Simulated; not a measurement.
**KBr (SMILES [K][Br]) at PBE/def2-TZVPP**

Aim: the electronic atomisation energy of KBr at PBE/def2-TZVPP, from 3 runs. 

Program for the calculation: unnamed code.

35 further runs of the same task are left out: 35 set aside as unsound or not needed.

### 1 Starting point

KBr has 2 atoms, charge 0, and is taken as a singlet. SMILES: `[K][Br]`. The shape is that of a PBE0-D4/def2-TZVP optimisation.

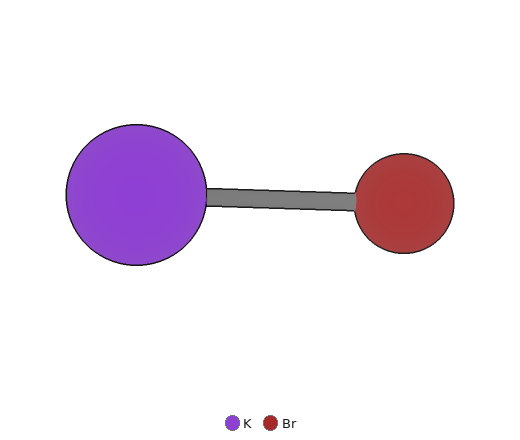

Viewed from a chosen angle; potassium purple, bromine red.

### 2 A single-point energy at PBE/def2-TZVPP

Input file run.yaml:

```yaml
crystal:
  periodic: [false, false, false]
  atoms:
    - {symbol: K, position_ang: [1.227000, -0.459700, 0.613400]}
    - {symbol: Br, position_ang: [-1.197500, 0.399500, -0.609300]}
basis:
  gaussian:
    orbitals: def2-TZVPP
hamiltonian:
  xc: pbe
accuracy: high
output: {orbitals: {seedname: orbitals}}
```

Run with:

```
dft run run.yaml --threads 1 --pin off --max-ram 3480MiB --events-out events.jsonl --progress --plain --runs-dir runs
```

Log:

```text
Warning: RAYON_NUM_THREADS=1 ignored (pool sized by the plan → 1); use --threads N
Functional definition: PBE
  name "PBE"
  parameter kappa = 0.804
  parameter beta = 0.06672455060314922
  exchange = pbe_x(kappa = kappa, mu = beta*pi^2/3)
  correlation = pbe_c(beta = beta)
1165 factors; integrals over basis functions are off by at most 4.4e-9 eV
mean field evaluation 1: about -86355.3323 eV, gradient 1.9e1 eV
mean field evaluation 2: about -86346.2357 eV, gradient 5.3e1 eV
mean field evaluation 4: about -86356.8010 eV, gradient 2.0e0 eV
mean field evaluation 8: about -86356.8107 eV, gradient 1.0e-1 eV
mean field evaluation 16: about -86356.8107 eV, gradient 1.2e-6 eV
mean field -86356.81072932 eV, -3173.5542595540 hartree, gradient 1.9e-8 eV, S^2 0.000000; 0 other end points of the search recorded, 0 dependent functions left out
reference -86356.81073700 eV, -3173.5542598361 hartree; 27, 27 occupied and 54, 54 virtual orbitals, 1165 factors
Total energy: -86356.81073700 eV, -3173.5542598361 hartree
```

Run time: 5.4 s. Hardware: 1 thread of Arm Neoverse V1, shared host; peak memory 0.17 GiB.

### 3 The Br atom, same level

Input file in.yaml:

```yaml
crystal:
  periodic: [false, false, false]
  atoms:
    - {symbol: Br, position_ang: [0.000000, 0.000000, 0.000000]}
basis:
  gaussian:
    orbitals: def2-TZVPP
magnetization:
  spin_polarized: true
  initial_magnetization: 1
accuracy: high
total_charge: 0
hamiltonian:
  xc: pbe
```

Run with:

```
dft run in.yaml --threads 1 --pin off --max-ram 3480MiB --events-out events.jsonl --progress --plain --runs-dir runs
```

Log, shortened:

```text
Warning: RAYON_NUM_THREADS=1 ignored (pool sized by the plan → 1); use --threads N
[... 6 set-up lines as earlier in the session ...]
469 factors; integrals over basis functions are off by at most 4.4e-9 eV
mean field evaluation 1: about -70034.3791 eV, gradient 7.0e0 eV
mean field evaluation 2: about -70034.2328 eV, gradient 7.7e0 eV
mean field evaluation 4: about -70034.4842 eV, gradient 2.1e0 eV
mean field evaluation 8: about -70034.5086 eV, gradient 5.7e-2 eV
mean field evaluation 16: about -70034.5086 eV, gradient 3.9e-6 eV
mean field evaluation 32: about -70034.5086 eV, gradient 2.5e-8 eV
mean field -70034.50858811 eV, -2573.7207195181 hartree, gradient 7.6e-8 eV, S^2 0.752159; 1 other end points of the search recorded, 0 dependent functions left out
reference -70034.50858980 eV, -2573.7207195803 hartree; 18, 17 occupied and 30, 31 virtual orbitals, 469 factors
Total energy: -70034.50858980 eV, -2573.7207195803 hartree
```

It took 2.6 s on 1 thread of Arm Neoverse V1, shared host; peak memory 0.097 GiB.

### 4 The K atom, same level

Input file run.yaml:

```yaml
crystal:
  periodic: [false, false, false]
  atoms:
    - {symbol: K, position_ang: [0.000000, 0.000000, 0.000000]}
basis:
  gaussian: {orbitals: def2-TZVPP}
magnetization: {spin_polarized: true, initial_magnetization: 1}
hamiltonian: {xc: {name: PBE}}
accuracy: high
```

Run with:

```
dft run run.yaml --threads 1 --pin off --max-ram 3480MiB --events-out events.jsonl --progress --plain --runs-dir runs
```

Log, shortened:

```text
Warning: RAYON_NUM_THREADS=1 ignored (pool sized by the plan → 1); use --threads N
[... 6 set-up lines as earlier in the session ...]
297 factors; integrals over basis functions are off by at most 3.6e-9 eV
mean field evaluation 1: about -16318.4214 eV, gradient 1.0e0 eV
mean field evaluation 2: about -16318.4254 eV, gradient 7.0e-1 eV
mean field evaluation 4: about -16318.4176 eV, gradient 8.3e-2 eV
mean field evaluation 8: about -16318.4180 eV, gradient 6.2e-5 eV
mean field evaluation 16: about -16318.4180 eV, gradient 4.8e-8 eV
mean field -16318.41796695 eV, -599.6907992644 hartree, gradient 4.7e-8 eV, S^2 0.750068; 0 other end points of the search recorded, 0 dependent functions left out
reference -16318.41797009 eV, -599.6907993799 hartree; 10, 9 occupied and 23, 24 virtual orbitals, 297 factors
Total energy: -16318.41797009 eV, -599.6907993799 hartree
```

Run time: 2.3 s. Hardware: 1 thread of Arm Neoverse V1, shared host; peak memory 0.16 GiB.

### 5 Outcome

At PBE/def2-TZVPP:

| quantity | value |
| --- | --- |
| molecule: total energy | -3173.55426 Eh |
| molecule: HOMO energy | -4.61 eV |
| molecule: LUMO energy | -1.92 eV |
| molecule: HOMO–LUMO gap | 2.70 eV |
| Br atom: total energy | -2573.72072 Eh |
| Br atom: ⟨S²⟩ | 0.752 |
| K atom: total energy | -599.69080 Eh |
| K atom: ⟨S²⟩ | 0.750 |
| electronic atomisation energy | 3.884 eV |

Taking the molecule apart into free atoms costs 3.88 eV (90 kcal/mol), before zero-point energy and without spin-orbit coupling.
